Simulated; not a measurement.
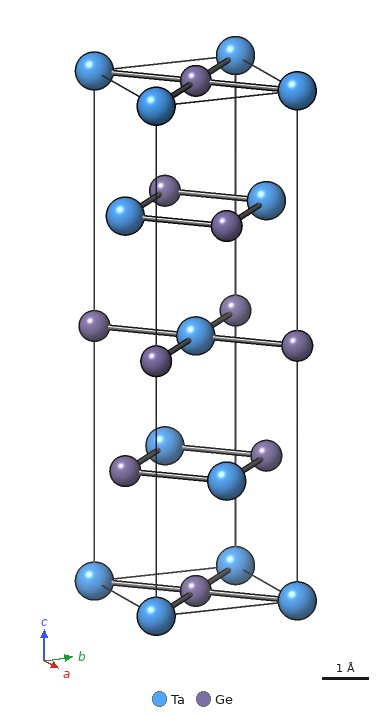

View slightly off an axis, drawn as a ball-and-stick model. The conventional unit cell is outlined; an atom on or near a face, edge or corner is repeated at each equivalent position. Cell: a = 3.38 Å, b = 3.38 Å, c = 11.54 Å, α = 90.00°, β = 90.00°, γ = 90.00°.

Shown is a generated cell, made by putting these elements into a known structure type (the compound may or may not exist in this form), as it stood before any relaxation. The program was used for an electronic-structure calculation on it.

Q: Describe the arrangement of the atoms.

A: The structure is one of TaGe. It takes space group I4_1/amd (No. 141) on a body-centred tetragonal lattice. It has 8 atoms to the cell (4 Ta, 4 Ge). About every Ta there are four Ge in a square planar arrangement at about 2.4 Å. Each Ge atom is coordinated by four Ta in a square planar arrangement at about 2.4 Å. Not all metal-metal contacts are counted. The bonds build TaGe layers parallel to (001).

Setup: unnamed code, DFT, PAW plane waves, r2SCAN, spin-orbit; wavefunction cutoff 500 eV, k-points about 0.22 Å⁻¹ apart, Fermi-Dirac smearing of 0.069 eV, no moments seeded, so the run stays non-magnetic, spinor wavefunctions.

Q: Predict the gap.

A: A metal: bands cross the Fermi level.

Q: State the Bader charges by element.

A: Ta +0.85 e; Ge -0.85 e.

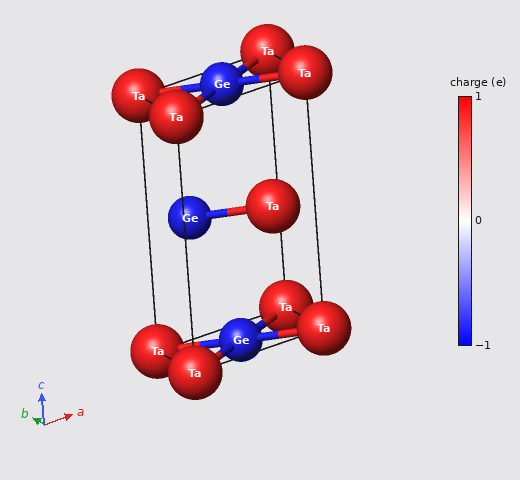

The atoms coloured by those charges. The run's cell of 4 atoms is drawn, so axes and origin can differ from the first picture.

Q: Is the structure in equilibrium?

A: No. All forces vanish to within 0.01 eV/Å. The pressure is 31.2 GPa. The stress isn't hydrostatic: its largest component is 49.1 GPa.

Timing: the run behind this (4 atoms in its input) needed 94 s of wall time on 2 threads (processor not recorded). The program was a development build.
